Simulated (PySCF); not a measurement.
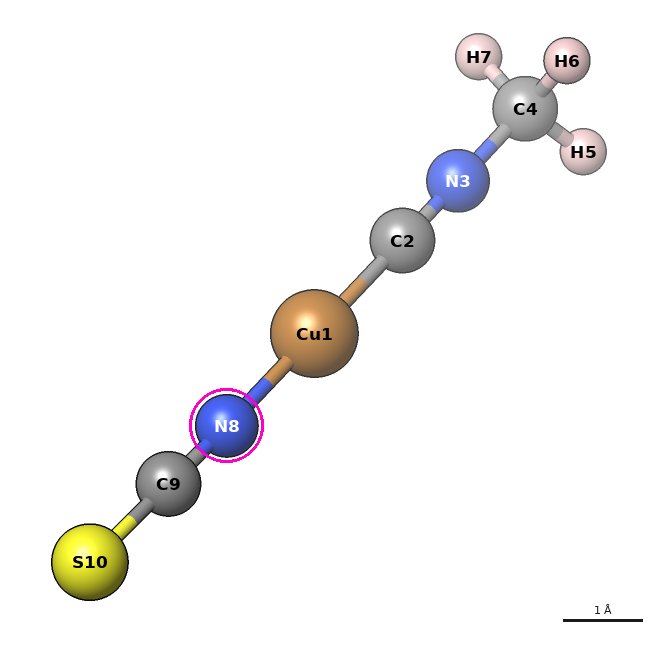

Orthographic view. Atoms fade into the background with distance from the viewer. Charge 0, singlet. Computed geometry: PBE0-D3(BJ)/def2-SVP optimisation. No frequency run is at hand to confirm it as a minimum.

> Name the neighbours of the circled atom.

The circled atom is N8; it is bonded to Cu1, C9.

> Which atom is nearest the viewer?

S10, 2.8 Å in front of the mean position.

> What is the shortest path along bonds from the circled atom to H5?

N8–Cu1–C2–N3–C4–H5, 5 bonds; through space the two are 6.66 Å apart.

> Of C4 and H6, which is nearer the viewer?

H6; the bond to C4 points away from the viewer, so it looks shorter than its 1.10 Å.

Timing: the PBE0-D3(BJ)/def2-SVP geometry optimisation behind this (10 atoms in its input) took 1.8 min of wall time on one thread of Arm Neoverse N1, with a peak memory of 0.51 GiB. The host was shared with other jobs.
